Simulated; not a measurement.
# NaFeAs: single-point calculation (part 1 of 2)

The run: single-point calculation of NaFeAs (P4/nmm, 12 atoms in the cell). Method and program: DFT LDA, scalar-relativistic, plane waves, PAW, spin-polarised.

Figures and captions count atoms from 1; the log counts them from 0 in places.

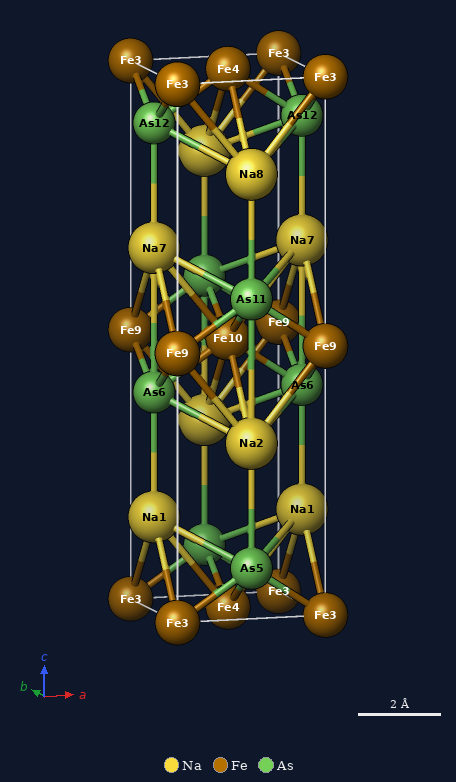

**Figure 1.** The structure (ball-and-stick view of the cell of the calculation, seen slightly off an axis; atoms are numbered from 1 in the order of the input).

## The input
```yaml
crystal:
  lattice:
    - [3.8202572787, 0.0, 0.0]
    - [0.0, 3.8202572787, 0.0]
    - [0.0, 0.0, 13.4216269068]
  atoms:
    - { symbol: Na, position: [0.0, 0.5, 0.1742860266] }
    - { symbol: Na, position: [0.5, 0.0, 0.3257139734] }
    - { symbol: Fe, position: [0.0, 0.0, 0.0], spin: 2.5 }
    - { symbol: Fe, position: [0.5, 0.5, 0.0], spin: 2.5 }
    - { symbol: As, position: [0.5, 0.0, 0.0938567971] }
    - { symbol: As, position: [0.0, 0.5, 0.4061432029] }
    - { symbol: Na, position: [0.0, 0.5, 0.6742860266] }
    - { symbol: Na, position: [0.5, 0.0, 0.8257139734] }
    - { symbol: Fe, position: [0.0, 0.0, 0.5], spin: -2.5 }
    - { symbol: Fe, position: [0.5, 0.5, 0.5], spin: -2.5 }
    - { symbol: As, position: [0.5, 0.0, 0.5938567971] }
    - { symbol: As, position: [0.0, 0.5, 0.9061432029] }
basis:
  ecutwfc: 420
  ecutrho_ratio: 4
kpoints:
  mp_grid: { grid: [8, 8, 4] }
hamiltonian:
  xc: lda
scf:
  occupations: { method: gaussian, width: 0.05 }
  lower_state_search: "off"
output:
  forces: true
  stress: true
  eigenvalues: true
  populations: true
magnetization:
  spin_polarized: true
```

Hardware: 4 threads of Arm Neoverse V1, 24 GiB of memory available, shared host.

Launched with:
```bash
dft run input.yaml --threads 4 --pin off --max-ram 10240MiB --backend cpu --events-out ev --progress --plain --runs-dir out
```

## The program's output
```
Engine: dft, aarch64-unknown-linux-gnu
Pseudopotentials: kind: paw
Pseudopotential: Na, paw, valence charge 9, recommended cutoff 420 eV (normal), Na.paw
Pseudopotential: Fe, paw, valence charge 16, recommended cutoff 420 eV (normal), Fe.paw
Pseudopotential: As, paw, valence charge 15, recommended cutoff 420 eV (normal), As.paw
Functional definition: SPW92
  exchange = slater_x
  correlation = pw_c
Crystal: 12 atoms, lattice volume = 195.880 Å³
Basis set: ecut = 420 eV, 3853 PW (Γ)
Bands: 102, of which v1, the nominal top of the filled ones, is band 80 counted from 1 (79 counted from 0)
Symmetry: 16 space group operations
Space group: P4/nmm (ITA 129), of the structure as read, at distance tolerance 5.8e-5 Å
Magnetic group: BNS 129.420 (UNI 1080), of the structure as read, at distance tolerance 5.8e-5 Å
k-points: 45 of 256
Non-local potential: Na, projectors of the file, l = 0: 3, l = 1: 2, l = 2: 1
Non-local potential: Fe, projectors of the file, l = 0: 3, l = 1: 2, l = 2: 3, l = 3: 1
Non-local potential: As, projectors of the file, l = 0: 2, l = 1: 2, l = 2: 3, l = 3: 1
PAW form: soft (Blöchl's): semilocal exchange-correlation on the pseudo side does not see the compensation charge
PAW frozen core: Na, regenerated for the run's functional, and the local potential with it (the file was generated under x = pbe(κ = 0.804, μ = 0.2195149727645171), c = pbe(β = 0.06672455060314922))
PAW frozen core: Fe, regenerated for the run's functional, and the local potential with it (the file was generated under x = pbe(κ = 0.804, μ = 0.2195149727645171), c = pbe(β = 0.06672455060314922))
PAW frozen core: As, regenerated for the run's functional, and the local potential with it (the file was generated under x = pbe(κ = 0.804, μ = 0.2195149727645171), c = pbe(β = 0.06672455060314922))
PAW one-centre angular grid: Na, 110 points (default); XC on 64 Gauss nodes
PAW one-centre angular grid: Fe, 590 points (default); XC on 64 Gauss nodes
PAW one-centre angular grid: As, 590 points (default); XC on 64 Gauss nodes
Initial density: superposition of atomic densities (chi_scale 0.1, normalization cell, long waves kept (reshape's long-wave potential 0.12 eV rms))
Starting moments: Σ|m| = 10 μB on 4 of 12 sites
Starting magnetic order: antiferromagnet; a translation exchanges its spin sublattices: spin-degenerate at every k-point
Initial wavefunctions: pseudopotential atomic-orbital guess
Functional: x = slater, c = lda
SCF iter   1: F=—  HF=-42650.671599 eV  |F-HF|=—  |Δ(HF+E_count)|=         —  Δρ=1.07e-1 (↑1.07e-1 ↓1.07e-1)  dr2=6.93e1  dr2_m=1.04e1  M=0.000 μB ∫|m|=4.519 μB  β_m=0.30  ethr=3.10e-3  ⟨swp⟩=5.7  Hψ=15503  notcnv=0  defer=93
preconditioner: auto → Resta (q_TF=auto, 2.638 Å⁻¹)  ε∞=6.3  [insulator: Δε(μ)=0.061 eV  Ē_g=8.602 eV  σ=0.050 eV  W_gap=0.61  n_scr=66 (ndim 8)  ℏωp=19.9 eV  f_vac=0.021  D(μ)=3.79/eV (n_scr^D=18)  ε∞_Penn≈6.3]
spin=Collinear: Resta preconditioning applied to the charge; magnetization (m = ρ↑ − ρ↓) channel mixes plain (no charge-response kernel on spin).
SCF iter   2: F=—  HF=-42647.600270 eV  |F-HF|=—  |Δ(HF+E_count)|=    3.07e0  Δρ=7.96e-2 (↑7.96e-2 ↓7.96e-2)  dr2=2.51e1  dr2_m=3.33e0  M=0.000 μB ∫|m|=5.379 μB  β_m=0.30  ethr=3.10e-3  ⟨swp⟩=3.6  Hψ=9744  notcnv=0  defer=626
preconditioner: auto → Kerker (q_TF=auto, 2.638 Å⁻¹)  [metal: Δε(μ)=0.006 eV  Ē_g=8.053 eV  σ=0.050 eV  W_gap=0.07  n_scr=66 (ndim 8)  ℏωp=19.9 eV  f_vac=0.032  D(μ)=8.81/eV (n_scr^D=76)]
spin=Collinear: Kerker preconditioning applied to the charge; magnetization (m = ρ↑ − ρ↓) channel mixes plain (no charge-response kernel on spin).
SCF iter   3: F=—  HF=-42645.158675 eV  |F-HF|=—  |Δ(HF+E_count)|=    2.44e0  Δρ=5.21e-2 (↑5.21e-2 ↓5.21e-2)  dr2=2.88e0  dr2_m=4.35e0  M=0.000 μB ∫|m|=4.072 μB  β_m=0.30  ethr=3.10e-3  ⟨swp⟩=3.0  Hψ=9386  notcnv=0  defer=634
SCF iter   4: F=—  HF=-42644.693601 eV  |F-HF|=—  |Δ(HF+E_count)|=   4.65e-1  Δρ=3.89e-2 (↑3.89e-2 ↓3.89e-2)  dr2=3.19e-1  dr2_m=2.58e0  M=0.000 μB ∫|m|=3.762 μB  β_m=0.30  ethr=1.80e-3  ⟨swp⟩=3.1  Hψ=10117  notcnv=0  defer=636
SCF iter   5: F=—  HF=-42644.817808 eV  |F-HF|=—  |Δ(HF+E_count)|=   1.24e-1  Δρ=3.09e-2 (↑3.09e-2 ↓3.09e-2)  dr2=7.41e-2  dr2_m=1.69e0  M=0.000 μB ∫|m|=3.448 μB  β_m=0.30  ethr=1.99e-4  ⟨swp⟩=2.6  Hψ=8254  notcnv=0  defer=638
SCF iter   6: F=—  HF=-42644.948302 eV  |F-HF|=—  |Δ(HF+E_count)|=   1.30e-1  Δρ=2.76e-2 (↑2.76e-2 ↓2.76e-2)  dr2=2.77e-2  dr2_m=1.36e0  M=0.000 μB ∫|m|=3.032 μB  β_m=0.30  ethr=4.63e-5  ⟨swp⟩=2.1  Hψ=8612  notcnv=0  defer=655
SCF iter   7: F=—  HF=-42645.063198 eV  |F-HF|=—  |Δ(HF+E_count)|=   1.15e-1  Δρ=2.60e-2 (↑2.60e-2 ↓2.60e-2)  dr2=1.15e-1  dr2_m=1.20e0  M=0.000 μB ∫|m|=2.600 μB  β_m=0.30  ethr=1.73e-5  ⟨swp⟩=2.0  Hψ=7403  notcnv=0  defer=655
SCF iter   8: F=—  HF=-42645.153974 eV  |F-HF|=—  |Δ(HF+E_count)|=   9.08e-2  Δρ=2.18e-2 (↑2.18e-2 ↓2.18e-2)  dr2=5.29e-2  dr2_m=8.51e-1  M=0.000 μB ∫|m|=2.328 μB  β_m=0.30  ethr=1.73e-5  ⟨swp⟩=2.0  Hψ=5570  notcnv=0  defer=655
SCF iter   9: F=—  HF=-42645.215757 eV  |F-HF|=—  |Δ(HF+E_count)|=   6.18e-2  Δρ=1.76e-2 (↑1.76e-2 ↓1.76e-2)  dr2=1.87e-2  dr2_m=5.56e-1  M=0.000 μB ∫|m|=2.129 μB  β_m=0.30  ethr=1.73e-5  ⟨swp⟩=2.1  Hψ=5840  notcnv=0  defer=654
Mixer restart at iter 9: flushing history
spin-set hold released at iteration 9 (site moments contracting): the magnetisation degrees of freedom join the quasi-Newton model from the next iteration; the mixer history was flushed
SCF iter  10: F=—  HF=-42645.258217 eV  |F-HF|=—  |Δ(HF+E_count)|=   4.25e-2  Δρ=1.41e-2 (↑1.41e-2 ↓1.41e-2)  dr2=4.38e-3  dr2_m=3.56e-1  M=0.000 μB ∫|m|=1.975 μB  β_m=0.59  ethr=1.17e-5  ⟨swp⟩=2.0  Hψ=5162  notcnv=0  defer=654
SCF iter  11: F=—  HF=-42645.412840 eV  |F-HF|=—  |Δ(HF+E_count)|=   1.55e-1  Δρ=1.14e-2 (↑1.14e-2 ↓1.14e-2)  dr2=6.90e-1  dr2_m=7.63e-2  M=0.000 μB ∫|m|=1.216 μB  β_m=0.45  ethr=2.74e-6  ⟨swp⟩=3.6  Hψ=9279  notcnv=0  defer=654
SCF iter  12: F=—  HF=-42645.358544 eV  |F-HF|=—  |Δ(HF+E_count)|=   5.43e-2  Δρ=2.88e-3 (↑2.88e-3 ↓2.88e-3)  dr2=3.46e-3  dr2_m=1.46e-2  M=0.000 μB ∫|m|=1.017 μB  β_m=0.69  ethr=2.74e-6  ⟨swp⟩=3.0  Hψ=9744  notcnv=0  defer=659
SCF iter  13: F=—  HF=-42645.364960 eV  |F-HF|=—  |Δ(HF+E_count)|=   6.42e-3  Δρ=1.19e-3 (↑1.19e-3 ↓1.19e-3)  dr2=2.01e-3  dr2_m=2.22e-3  M=0.000 μB ∫|m|=0.719 μB  β_m=0.85  ethr=2.16e-6  ⟨swp⟩=2.0  Hψ=7093  notcnv=0  defer=659
SCF iter  14: F=—  HF=-42645.366890 eV  |F-HF|=—  |Δ(HF+E_count)|=   1.93e-3  Δρ=6.88e-4 (↑6.88e-4 ↓6.88e-4)  dr2=5.12e-4  dr2_m=5.78e-4  M=0.000 μB ∫|m|=0.497 μB  β_m=0.76  ethr=1.26e-6  ⟨swp⟩=2.0  Hψ=5483  notcnv=0  defer=659
SCF iter  15: F=—  HF=-42645.367315 eV  |F-HF|=—  |Δ(HF+E_count)|=   4.26e-4  Δρ=3.71e-4 (↑3.71e-4 ↓3.71e-4)  dr2=2.00e-5  dr2_m=2.39e-4  M=0.000 μB ∫|m|=0.372 μB  β_m=0.88  ethr=3.20e-7  ⟨swp⟩=2.0  Hψ=7133  notcnv=0  defer=659
SCF iter  16: F=—  HF=-42645.367554 eV  |F-HF|=—  |Δ(HF+E_count)|=   2.39e-4  Δρ=2.14e-4 (↑2.14e-4 ↓2.14e-4)  dr2=8.97e-5  dr2_m=6.63e-5  M=0.000 μB ∫|m|=0.293 μB  β_m=0.94  ethr=1.25e-8  ⟨swp⟩=2.5  Hψ=7595  notcnv=0  defer=659
SCF iter  17: F=—  HF=-42645.367632 eV  |F-HF|=—  |Δ(HF+E_count)|=   7.78e-5  Δρ=5.91e-5 (↑5.91e-5 ↓5.91e-5)  dr2=1.27e-5  dr2_m=5.56e-6  M=0.000 μB ∫|m|=0.217 μB  β_m=0.97  ethr=1.25e-8  ⟨swp⟩=2.2  Hψ=7605  notcnv=0  defer=659
SCF iter  18: F=—  HF=-42645.367638 eV  |F-HF|=—  |Δ(HF+E_count)|=   5.65e-6  Δρ=3.35e-5 (↑3.35e-5 ↓3.35e-5)  dr2=1.59e-6  dr2_m=1.42e-6  M=0.000 μB ∫|m|=0.203 μB  β_m=0.93  ethr=7.96e-9  ⟨swp⟩=2.0  Hψ=5479  notcnv=0  defer=659
SCF iter  19: F=—  HF=-42645.367639 eV  |F-HF|=—  |Δ(HF+E_count)|=   8.37e-7  Δρ=1.97e-5 (↑1.97e-5 ↓1.97e-5)  dr2=5.72e-7  dr2_m=6.16e-7  M=0.000 μB ∫|m|=0.197 μB  β_m=0.96  ethr=9.91e-10  ⟨swp⟩=2.0  Hψ=7337  notcnv=0  defer=659
SCF iter  20: F=—  HF=-42645.367639 eV  |F-HF|=—  |Δ(HF+E_count)|=   7.40e-7  Δρ=1.19e-5 (↑1.19e-5 ↓1.19e-5)  dr2=2.83e-7  dr2_m=2.16e-7  M=0.000 μB ∫|m|=0.191 μB  β_m=0.98  ethr=3.57e-10  ⟨swp⟩=2.0  Hψ=7333  notcnv=0  defer=659
iter 21 did not close the SCF: its close was put off for a magnetic moment that had not settled (scf_convergence_deferred on its scf_iter line)
SCF iter  21: F=-42645.367640 eV  HF=-42645.367640 eV  |F-HF|=6.09e-8  |Δ(HF+E_count)|=   4.86e-7  Δρ=3.51e-6 (↑3.51e-6 ↓3.51e-6)  dr2=4.85e-8  dr2_m=8.67e-9  M=0.000 μB ∫|m|=0.183 μB  β_m=0.81  ethr=6.25e-11  ⟨swp⟩=9.3  Hψ=22833  notcnv=0
iter 22 did not close the SCF: its close was put off for a magnetic moment that had not settled (scf_convergence_deferred on its scf_iter line)
SCF iter  22: F=-42645.367640 eV  HF=-42645.367640 eV  |F-HF|=4.31e-9  |Δ(HF+E_count)|=   2.79e-9  Δρ=1.40e-6 (↑1.40e-6 ↓1.40e-6)  dr2=6.57e-9  dr2_m=2.11e-9  M=0.000 μB ∫|m|=0.182 μB  β_m=0.90  ethr=3.03e-11  ⟨swp⟩=2.0  Hψ=13324  notcnv=0
iter 23 did not close the SCF: its close was put off for a magnetic moment that had not settled (scf_convergence_deferred on its scf_iter line)
SCF iter  23: F=-42645.367640 eV  HF=-42645.367640 eV  |F-HF|=3.78e-10  |Δ(HF+E_count)|=   5.28e-9  Δρ=5.68e-7 (↑5.68e-7 ↓5.68e-7)  dr2=7.48e-10  dr2_m=3.22e-10  M=0.000 μB ∫|m|=0.182 μB  β_m=0.95  ethr=4.11e-12  ⟨swp⟩=1.0  Hψ=12285  notcnv=0
SCF iter  24: F=-42645.367640 eV  HF=-42645.367640 eV  |F-HF|=1.52e-9  |Δ(HF+E_count)|=  9.60e-10  Δρ=4.43e-7 (↑4.43e-7 ↓4.43e-7)  dr2=1.47e-9  dr2_m=2.04e-11  M=0.000 μB ∫|m|=0.181 μB  ethr=1.00e-12  ⟨swp⟩=1.1  Hψ=12328  notcnv=0
SCF 1 converged in 24 iterations: F = -42645.367640 eV  dr2 = 1.47e-9
  greatest PAW one-centre occupation: 1.002 electrons in one spin orbital (limit 2), on the Fe atom at site 9 (counted from 0), in its partial waves of l = 1
```

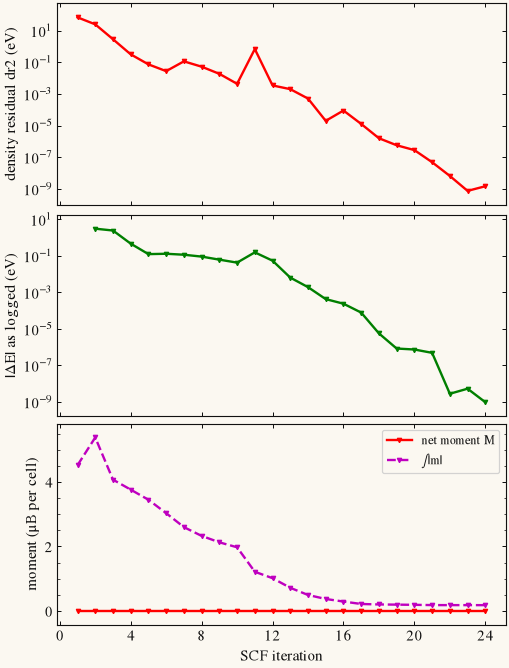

**Figure 2.** Convergence of the self-consistent field: density residual dr2, size of the energy change and magnetic moment against the SCF iteration. The residual falls unevenly and jumps up by a factor of two or more 3 times on the way down. The net moment stays at 0.0 μB per cell.

```
SCF converged after 24 iterations
Magnetization: 0.0000 μB (80.0000 up, 80.0000 down)
Absolute magnetization: 0.1809 μB (∫|ρ↑−ρ↓|, with the PAW one-centre terms)
Spin contamination: 0.0222 ħ² per cell (⟨S²⟩ above its minimum at these occupations)
Per-site moments (μB) at R_I (Å): [(1.3520888309771812e-5, 1.1999768853669706), (-1.352088830870781e-5, 1.1999768853669706), (0.03915561516205486, 0.9438467840623601), (0.03915561516205478, 0.9438467840623601), (-0.0017174463428915935, 0.9438467840623603), (0.0017174463428912604, 0.9438467840623603), (-1.3520888309771098e-5, 1.1999768853669706), (1.352088830870797e-5, 1.1999768853669706), (-0.03915561516205486, 0.9438467840623601), (-0.03915561516205478, 0.9438467840623601), (0.0017174463428915978, 0.9438467840623601), (-0.0017174463428912695, 0.9438467840623601)]
Free energy (F): -42645.367640 eV
Harris-Foulkes:  -42645.367640 eV  (|F-HF|=1.52e-9)
Internal energy: -42645.358658 eV  (E = F + TS)
E sigma→0 (E₀):  -42645.363149 eV
Entropy (-TS):   -0.008982 eV (-0.749 meV/atom)
Fermi energy:    10.735928 eV
```

The LDA single point behind this (12 atoms in its input) took 45 s on 4 threads of Arm Neoverse V1. The machine was shared, so the time is rough. The program was a development build.
